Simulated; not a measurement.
# SiTe2: how the settings move a single-point run

Question: which choices in the input matter for SiTe2?

Computed with an electronic-structure code (reference: DFT, r2SCAN, all-electron PAW with datasets made for the crystal, scalar-relativistic, unless a step's input says otherwise).

1 further run of the same task is left out (for a known fault of the program).

### Step 1. Starting point

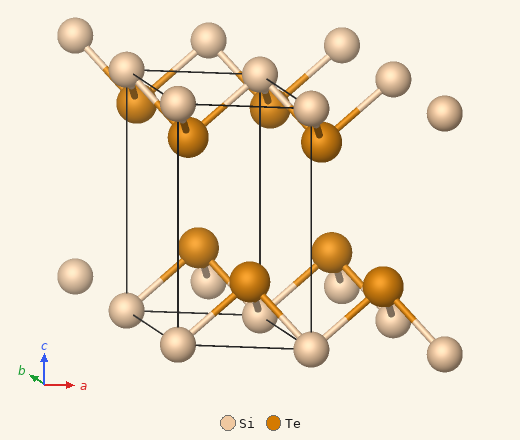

Start, viewed slightly off an axis; silicon light orange, tellurium orange. 2×2×1 cells are drawn. Atoms on the faces are drawn again on the opposite ones.

Structure file:

```
Si Te
1.0
     3.80105    0.00000    0.00000
    -1.90053    3.29181    0.00000
     0.00000    0.00000    7.07691
Si Te
1 2
Direct
  0.00000 0.00000 0.00000
  0.33333 0.66667 0.77303
  0.66667 0.33333 0.22697
```

### Step 2. The reference run

File input.yaml:

```yaml
crystal:
  lattice:
    - [3.8010539288, 0.0, 0.0]
    - [-1.9005269644, 3.2918092635, 0.0]
    - [0.0, 0.0, 7.0769129346]
  atoms:
    - { symbol: Si, position: [0.0, 0.0, 0.0] }
    - { symbol: Te, position: [0.3333333333, 0.6666666667, 0.7730308302] }
    - { symbol: Te, position: [0.6666666667, 0.3333333333, 0.2269691698] }
kpoints:
  mp_grid: { grid: [11, 11, 5] }
scf:
  occupations: { method: fermi_dirac, width: 0.05 }
hamiltonian:
  xc: r2scan
  pseudopotentials: { kind: all_electron, datasets: crystal }
output:
  forces: true
  stress: true
  eigenvalues: true
  efg: { contact_densities: true }
```

On the command line:

```sh
$ dft run input.yaml --threads 1 --pin off --max-ram 3072MiB --backend cpu --events-out ev --progress --plain --runs-dir out
```

From the output:

```text
[...]
Basis set: ecut = 240 eV, 737 PW (Γ), exchange–correlation on 81×81×144 points (27 copies of the dense FFT grid, shifted against one another)
[...]
k-points: 68 of 605
[...]
SCF iter   1: F=—  HF=-377714.475839 eV  |F-HF|=—  |Δ(HF+E_count)|=         —  Δρ=2.03e-2  dr2=3.73e-1  dr2_τ=4.15e-3  ethr=8.17e-4  ⟨swp⟩=5.2  Hψ=8118  notcnv=0
preconditioner: auto → LDOS  [metal: Δε(μ)=0.104 eV  Ē_g=8.966 eV  σ=0.050 eV  W_gap=0.42  n_scr=22 (ndim 8)  ℏωp=15.8 eV  f_vac=0.038  D(μ)=1.24/eV (n_scr^D=2)  β→1.0]
SCF iter   2: F=—  HF=-377714.572640 eV  |F-HF|=—  |Δ(HF+E_count)|=   9.68e-2  Δρ=5.38e-3  dr2=5.75e-2  dr2_τ=4.34e-4  ethr=8.17e-4  ⟨swp⟩=4.1  Hψ=3937  notcnv=0  defer=4
[...]
SCF iter   8: F=—  HF=-377714.573277 eV  |F-HF|=—  |Δ(HF+E_count)|=   1.69e-6  Δρ=3.88e-6  dr2=2.39e-8  dr2_τ=1.82e-10  ethr=3.87e-9  ⟨swp⟩=3.0  Hψ=3308  notcnv=0
SCF iter   9: F=-377714.573277 eV  HF=-377714.573277 eV  |F-HF|=3.49e-10  |Δ(HF+E_count)|=   1.09e-8  Δρ=7.17e-7  dr2=3.55e-10  dr2_τ=3.60e-12  ethr=6.64e-11  ⟨swp⟩=3.1  Hψ=3309  notcnv=0
[...]
SCF converged after 9 iterations
Free energy (F): -377714.573276 eV
[...]
E sigma→0 (E₀):  -377714.568093 eV
[...]
Fermi energy:    9.490218 eV
[...]
  P = ⅓ Tr σ = -0.0309 GPa (-0.309 kbar)
[...]
```

It took 31 s on 1 thread of Arm Neoverse V1, shared host; peak memory 0.72 GiB.

### Step 3. Changing settings: dispersion d3bj

Edit input.yaml of step 2 so:

```diff
@@ -16,2 +16,3 @@
   pseudopotentials: { kind: all_electron, datasets: crystal }
+  dispersion: d3bj
 output:
```

On the command line:

```sh
$ dft run input.yaml --threads 1 --pin off --max-ram 3072MiB --backend cpu --events-out ev --progress --plain --runs-dir out
```

Output, cut to the lines that bear on the results:

```text
Warning: the engine holds no damping parameters fitted to this dispersion correction and functional, so the run takes those fitted to r2scan beside the three-body term, which d3bj leaves out (hamiltonian.dispersion, under Limitations)
[...]
Te: output.efg is read without spin–orbit coupling, which moves field gradients at and beside such atoms by some per cent and up to a factor of two; PAW files take it under magnetization.noncollinear and magnetization.spin_orbit
[...]
Pseudopotentials: kind: all_electron
Pseudopotential: Si, paw, valence charge 4, recommended cutoff 240 eV (normal), Koelling and Harmon's equation, gaussian nucleus
Pseudopotential: Te, paw, valence charge 16, recommended cutoff 240 eV (normal), Koelling and Harmon's equation, gaussian nucleus
Functional definition: r2SCAN
[...]
Crystal: 3 atoms, lattice volume = 88.549 Å³
Basis set: ecut = 240 eV, 737 PW (Γ), exchange–correlation on 81×81×144 points (27 copies of the dense FFT grid, shifted against one another)
Bands: 22, of which v1, the nominal top of the filled ones, is band 18 counted from 1 (17 counted from 0)
Symmetry: 12 space group operations
Space group: P-3m1 (ITA 164), of the structure as read, at distance tolerance 4.5e-5 Å
k-points: 68 of 605
[...]
SCF iter   1: F=—  HF=-377715.016520 eV  |F-HF|=—  |Δ(HF+E_count)|=         —  Δρ=2.03e-2  dr2=3.73e-1  dr2_τ=4.15e-3  ethr=8.17e-4  ⟨swp⟩=5.2  Hψ=8118  notcnv=0
[...]
Past the cutoffs: a stress includes 0.0009 GPa for waves and charges beyond them, in addition to the slope of what the spheres take
In the spheres:  the bands' charges fall short by 2.1e-6 e at most (sound up to 1e-3)
Fermi energy:    9.490218 eV
[...]
  The terms above E_closure are by the made datasets' own strengths, without shells solved beside the bands.
--- Forces (eV/Å), atoms counted from 1 ---
  atom   1  Si     0.00000000     0.00000000     0.00000000
  atom   2  Te     0.00000000     0.00000000    -0.00717644
  atom   3  Te     0.00000000    -0.00000000     0.00717644
[...]
--- Stress (GPa, compression-positive) ---
       -1.019037       0.000000       0.000000
       -0.000000      -1.019037      -0.000000
        0.000000      -0.000000      -1.018711
  P = ⅓ Tr σ = -1.0189 GPa (-10.189 kbar)
--- PAW observables at the nuclei: V_zz in 10²¹ V/m², potentials from the cell's mean, atoms counted from 1 ---
  atom   1  Si V_zz =    +0.174501   η = 0.0000   by run symmetry: allowed
            electrostatic potential = -1358.877501 V   contact ρ = 12796.981041 e/Å³
  atom   2  Te V_zz =   -14.877310   η = 0.0000   by run symmetry: allowed
            electrostatic potential = -8646.780038 V   contact ρ = 1466095.536547 e/Å³
  atom   3  Te V_zz =   -14.877310   η = 0.0000   by run symmetry: allowed
            electrostatic potential = -8646.780038 V   contact ρ = 1466095.536547 e/Å³
--- Band table (eV; the first three rows and the last of 68) ---
  k-point 0: bands = ["-28.0300", "-28.0300", "-28.0294", "-28.0294", "-27.9916", "-27.9916", "-27.9885", "-27.9885", "-27.9786", "-27.9768", "-4.5432", "-2.4302", "2.8489", "8.3820", "8.7362", "8.7362", "9.3356", "9.3356", "10.7682", "12.9420"]
[...]
```

Run time: 29 s. Hardware: 1 thread of Arm Neoverse V1, shared host; peak memory 0.73 GiB.

The energy moves by -180.2 meV/atom, nearly all of it the dispersion term itself (-180.2 meV/atom); that offset belongs to the model and is no gain or loss of stability; the pressure goes from 0.0 to -1.0 GPa. The damping parameters are borrowed, as the log notes.

### Step 4. Changed: dr2_threshold 1.0e-06

Edit input.yaml of step 2 so:

```diff
@@ -13,2 +13,3 @@
   occupations: { method: fermi_dirac, width: 0.05 }
+  convergence: { dr2_threshold: 1.0e-06 }
 hamiltonian:
```

On the command line:

```sh
$ dft run input.yaml --threads 1 --pin off --max-ram 3072MiB --backend cpu --events-out ev --progress --plain --runs-dir out
```

Output, cut to the lines that bear on the results:

```text
Warning: scf.convergence.dr2_threshold = 1e-6 eV is looser than this run's default, which is 1e-7 eV or tighter. The error in the forces grows as the threshold's square root, so leave the key out unless less accurate forces are enough
Warning: output.stress: scf.convergence.dr2_threshold = 1e-6 eV is looser than the 9.375e-8 eV advised for a printed stress on datasets or a basis made for the crystal, by an estimate of what a threshold leaves in their stress. Set scf.convergence.dr2_threshold to 9.375e-8 eV or tighter
[...]
Te: output.efg is read without spin–orbit coupling, which moves field gradients at and beside such atoms by some per cent and up to a factor of two; PAW files take it under magnetization.noncollinear and magnetization.spin_orbit
[...]
[... 4 set-up lines as earlier in the session ...]
[...]
--- Forces (eV/Å), atoms counted from 1 ---
  atom   1  Si     0.00000000     0.00000000     0.00000000
  atom   2  Te     0.00000000     0.00000000    -0.00158031
  atom   3  Te     0.00000000    -0.00000000     0.00158031
[...]
--- Stress (GPa, compression-positive) ---
       -0.020284      -0.000000       0.000000
        0.000000      -0.020284      -0.000000
        0.000000      -0.000000      -0.052434
  P = ⅓ Tr σ = -0.0310 GPa (-0.310 kbar)
--- PAW observables at the nuclei: V_zz in 10²¹ V/m², potentials from the cell's mean, atoms counted from 1 ---
  atom   1  Si V_zz =    +0.174429   η = 0.0000   by run symmetry: allowed
            electrostatic potential = -1358.877622 V   contact ρ = 12796.982064 e/Å³
  atom   2  Te V_zz =   -14.883485   η = 0.0000   by run symmetry: allowed
            electrostatic potential = -8646.779469 V   contact ρ = 1466095.537054 e/Å³
  atom   3  Te V_zz =   -14.883485   η = 0.0000   by run symmetry: allowed
            electrostatic potential = -8646.779469 V   contact ρ = 1466095.537054 e/Å³
--- Band table (eV; the first three rows and the last of 68) ---
  k-point 0: bands = ["-28.0302", "-28.0302", "-28.0296", "-28.0296", "-27.9917", "-27.9917", "-27.9886", "-27.9886", "-27.9788", "-27.9770", "-4.5433", "-2.4303", "2.8489", "8.3819", "8.7361", "8.7361", "9.3355", "9.3355", "10.7681", "12.9419"]
[...]
```

It took 28 s on 1 thread of Arm Neoverse V1, shared host; peak memory 0.72 GiB.

Same state: the changed convergence setting leaves the energy within 0.5 meV/atom. Cost: 8 SCF cycles against 9.

### Step 5. Side by side

| run | ending | energy change | pressure (GPa) | gap (eV) | force (eV/Å) | cycles | time |
| --- | --- | --- | --- | --- | --- | --- | --- |
| reference | converged | 0 | 0.0 | 0.00 | 0.00 | 9 | 31 s |
| 1: dispersion d3bj | converged | -180.2 meV/atom (offset of the dispersion model) | -1.0 | 0.00 | 0.01 | 9 | 29 s |
| 2: dr2_threshold 1.0e-06 | converged | 0.0 meV/atom | 0.0 | 0.00 | 0.00 | 8 | 28 s |

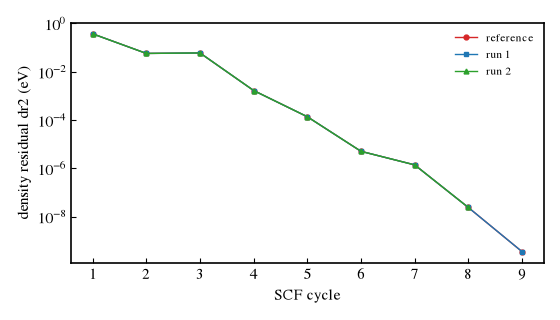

Residual by cycle in the longest SCF loop of each run; runs are numbered as in the table.

**Reading.** «dr2_threshold 1.0e-06» leaves the energy as it was. The pressure spans -1.0 to 0.0 GPa over the reference and the converged variants. Semilocal functionals close small gaps, so the missing gap need not be the real solid's.
